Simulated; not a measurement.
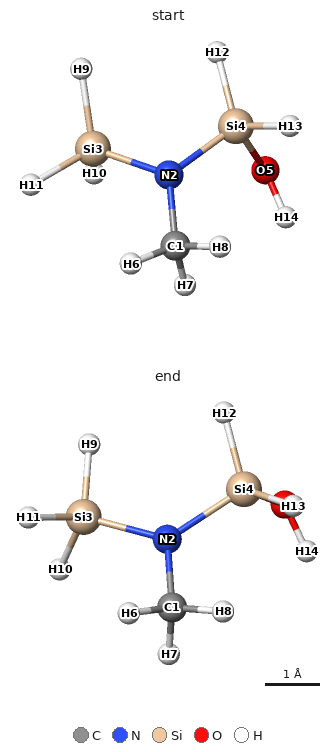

The structure of CH$_{9}$NOSi$_{2}$ (coarse preliminary run) before (top) and after (bottom) a relaxation, at one scale.

Style: ball-and-stick. Shown at a tilt.

The start comes from a force field.

Level of theory: RKS PBE-D4/def2-SVP.

Input
```yaml
crystal:
  periodic: [false, false, false]
  atoms:
    - {symbol: C, position_ang: [-1.466600, 0.035800, 0.696700]}
    - {symbol: N, position_ang: [-0.372100, -0.081600, -0.248400]}
    - {symbol: Si, position_ang: [0.435800, -1.577900, -0.488600]}
    - {symbol: Si, position_ang: [0.706000, 1.137400, -0.641300]}
    - {symbol: O, position_ang: [1.529900, 1.457900, 0.747400]}
    - {symbol: H, position_ang: [-2.250200, -0.731500, 0.614600]}
    - {symbol: H, position_ang: [-1.124700, 0.065100, 1.711500]}
    - {symbol: H, position_ang: [-1.986700, 0.953900, 0.506500]}
    - {symbol: H, position_ang: [1.004200, -1.690100, -1.896900]}
    - {symbol: H, position_ang: [1.450700, -1.776200, 0.554000]}
    - {symbol: H, position_ang: [-0.553600, -2.688000, -0.310600]}
    - {symbol: H, position_ang: [1.640600, 0.819300, -1.747800]}
    - {symbol: H, position_ang: [-0.080100, 2.280500, -0.979500]}
    - {symbol: H, position_ang: [0.992900, 1.809400, 1.489900]}
basis:
  gaussian: {orbitals: def2-SVP}
hamiltonian: {xc: pbe, dispersion: d4}
relax: {f_tol: 0.03, max_steps: 200}
```

Launched with:
```bash
dft run in.yaml --threads 4 --pin off --events-out ev --progress --plain --max-ram 10444MiB
```

### Summarise the run.

The atom that moves furthest after the best rigid fit is H10 (0.97 Å). By element the largest moves are H 0.97 Å, O 0.62 Å, Si 0.23 Å, N 0.20 Å, C 0.07 Å. Among the contacts that change: Si3–Si4 2.733 → 3.085 Å, Si4–H13 1.428 → 1.509 Å, N2–Si4 1.674 → 1.753 Å, N2–Si3 1.717 → 1.763 Å. Bond angles that change, for instance: Si3–N2–Si4 107.4° → 122.6°, N2–Si4–O5 105.4° → 116.1°, O5–Si4–H12 110.8° → 103.3°. Among other motions, groups turn about N2–Si3 by about 30°. After 16 accepted moves (17 points after the start) the energy has fallen by 73.6 kJ/mol. The largest force component goes from 1.7 to 0.023 eV/Å. The line search rejected the trial step at point 7 of the run, counted from 0. The run took 29 s on 4 threads of Arm Neoverse V1, on a shared host.
